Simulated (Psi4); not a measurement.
# AlBrCl (SMILES [Cl][Al][Br]): UB3LYP/6-31G(d) (spherical functions, sweep point 3)

Aim: the vertical ionisation energy of AlBrCl at UB3LYP/6-31G* (spherical functions, sweep point 3), from 2 runs. 

The results are computed with Psi4 1.11.

### Step 1. The molecule

AlBrCl: 3 atoms, total charge 0, spin state doublet. As SMILES, `[Cl][Al][Br]`. The coordinates come from a PBE0-D4/def2-TZVP relaxation.

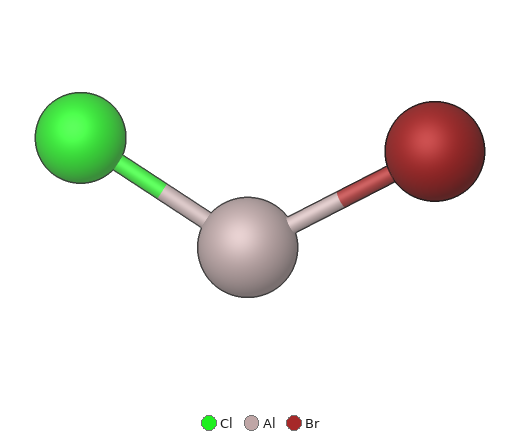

The structure, seen from a chosen angle (chlorine green, aluminium light grey, bromine red).

### Step 2. A single-point energy at UB3LYP/6-31G(d) (spherical functions, sweep point 3)

input.dat reads:

```
memory 1.6 GB

molecule {
  0 2
  Cl     0.83129052     3.32799668     0.80105490
  Al    -1.22473150     0.24812104    -0.63816051
  Br     0.37246502    -3.69857197    -0.18783878
  units bohr
  symmetry c1
}

set {
  basis 6-31G*
  reference uks
  puream true
  scf_type pk
  dft_radial_points 35
  dft_spherical_points 110
  maxiter 150
}

energy("b3lyp")
```

Command:

```sh
$ psi4 -i input.dat -o output.dat -n 1
```

output.dat, shortened:

```text
[...]
  Running in c1 symmetry.
[...]
  Nuclear repulsion =  245.578057802383796
[...]
  Multiplicity = 2
[...]
  Nalpha       = 33
  Nbeta        = 32
[...]
    Number of basis functions: 68
[...]
   @UKS iter   1: -3276.26909379653671   -1.30308e+00   2.19031e-02 DIIS/ADIIS
[...]
   @UKS iter   9: -3276.62606360751079   -4.35598e-08   5.47873e-07 DIIS
[...]
   @S^2 Observed:                7.517102171E-01
[...]
    Orbital Energies [Eh]
    ---------------------
    Alpha Occupied:
       1A   -482.837626     2A   -101.524601     3A    -62.517315
       4A    -56.334029     5A    -56.332268     6A    -56.332033
       7A    -56.117483     8A     -9.459847     9A     -8.714016
      10A     -7.219739    11A     -7.214888    12A     -7.214382
      13A     -6.539603    14A     -6.533141    15A     -6.532342
      16A     -4.209350    17A     -2.763245    18A     -2.761344
      19A     -2.759888    20A     -2.634125    21A     -2.631833
      22A     -2.631317    23A     -2.626576    24A     -2.626509
      25A     -0.826344    26A     -0.781946    27A     -0.444750
      28A     -0.381426    29A     -0.348443    30A     -0.347992
      31A     -0.318085    32A     -0.313058    33A     -0.236016
[...]
  @UKS Final Energy: -3276.62606360751079
   => Energetics <=
    Nuclear Repulsion Energy =            245.5780578023837961
    One-Electron Energy =               -5044.1472492892880837
    Two-Electron Energy =                1633.2440886906581454
    DFT Exchange-Correlation Energy =    -111.3009608112652415
    Empirical Dispersion Energy =           0.0000000000000000
    VV10 Nonlocal Energy =                  0.0000000000000000
    Total Energy =                      -3276.6260636075112416
[...]
 Multipole Moments:
 ------------------------------------------------------------------------------------
     Multipole            Electronic (a.u.)      Nuclear  (a.u.)        Total (a.u.)
 ------------------------------------------------------------------------------------
 L = 1.  Multiply by 2.5417464519 to convert [e a0] to [Debye]
 Dipole X            :         -0.4967962           -0.1342172           -0.6310134
 Dipole Y            :         -8.2227900            8.2814598            0.0586698
 Dipole Z            :          0.0000000           -0.0000000            0.0000000
 Magnitude           :                                                    0.6337350
[...]
```

Wall time 6 s (1 thread of AMD EPYC 7R43 (Zen 3), shared host); peak memory 0.25 GiB.

### Step 3. The singlet cation, same level

calc.in reads:

```
memory 1600 mb

molecule molecule1 {
  1 1
  Cl     0.83129052     3.32799668     0.80105490
  Al    -1.22473150     0.24812104    -0.63816051
  Br     0.37246502    -3.69857197    -0.18783878
  units bohr
  symmetry c1
}

set reference rks
set puream true
set scf_type pk
set dft_radial_points 35
set dft_spherical_points 110

e_tot, wfn = energy("b3lyp/6-31G*", return_wfn=True)
```

Command:

```sh
$ psi4 -n 1 calc.in calc.out
```

calc.out, shortened:

```text
[...]
  Running in c1 symmetry.
[...]
  Nuclear repulsion =  245.578057802383796
[...]
  Multiplicity = 1
[...]
  Nalpha       = 32
  Nbeta        = 32
[...]
    Number of basis functions: 68
[...]
   @RKS iter   1: -3275.93711192973205   -9.71095e-01   2.17593e-02 DIIS/ADIIS
[...]
   @RKS iter  10: -3276.30385182173723   -2.21980e-08   7.17441e-07 DIIS
[...]
    Orbital Energies [Eh]
    ---------------------
    Doubly Occupied:
       1A   -483.067259     2A   -101.753256     3A    -62.745848
       4A    -56.563506     5A    -56.560341     6A    -56.560193
       7A    -56.409357     8A     -9.685980     9A     -8.941621
      10A     -7.447299    11A     -7.440111    12A     -7.439802
      13A     -6.770104    14A     -6.758803    15A     -6.758462
      16A     -4.493721    17A     -3.048141    18A     -3.047549
      19A     -3.043091    20A     -2.863767    21A     -2.860350
      22A     -2.860317    23A     -2.851383    24A     -2.851367
      25A     -1.040645    26A     -0.997367    27A     -0.660454
      28A     -0.593598    29A     -0.556234    30A     -0.555455
      31A     -0.524840    32A     -0.519946
[...]
  @RKS Final Energy: -3276.30385182173723
   => Energetics <=
    Nuclear Repulsion Energy =            245.5780578023837961
    One-Electron Energy =               -5028.9566631006291573
    Two-Electron Energy =                1618.1243669607424636
    DFT Exchange-Correlation Energy =    -111.0496134842344560
    Empirical Dispersion Energy =           0.0000000000000000
    VV10 Nonlocal Energy =                  0.0000000000000000
    Total Energy =                      -3276.3038518217372257
[...]
 Multipole Moments:
 ------------------------------------------------------------------------------------
     Multipole            Electronic (a.u.)      Nuclear  (a.u.)        Total (a.u.)
 ------------------------------------------------------------------------------------
 L = 1.  Multiply by 2.5417464519 to convert [e a0] to [Debye]
 Dipole X            :         -1.6959521           -0.1342172           -1.8301693
 Dipole Y            :         -7.1530666            8.2814598            1.1283932
 Dipole Z            :         -0.0000000           -0.0000000           -0.0000000
 Magnitude           :                                                    2.1500676
[...]
```

Run time: 7.8 s. Hardware: 1 thread of AMD EPYC 7R43 (Zen 3), shared host; peak memory 0.25 GiB.

### Step 4. What came out

At UB3LYP/6-31G* (spherical functions, sweep point 3):

```
                                          quantity           value
                      doublet AlBrCl: total energy  -3276.62606 Eh
                     doublet AlBrCl: dipole moment          1.61 D
doublet AlBrCl: HOMO energy (highest over α and β)        -6.42 eV
 doublet AlBrCl: LUMO energy (lowest over α and β)        -3.77 eV
                              doublet AlBrCl: ⟨S²⟩           0.752
                      singlet cation: total energy  -3276.30385 Eh
                       singlet cation: HOMO energy       -14.15 eV
                       singlet cation: LUMO energy       -10.98 eV
                     singlet cation: HOMO–LUMO gap         3.17 eV
vertical ionisation energy (to the singlet cation)        8.768 eV
```

What this shows: Removing an electron at fixed nuclei costs 8.77 eV (202 kcal/mol). Only the singlet of the ionised species was computed; a triplet could lie lower.
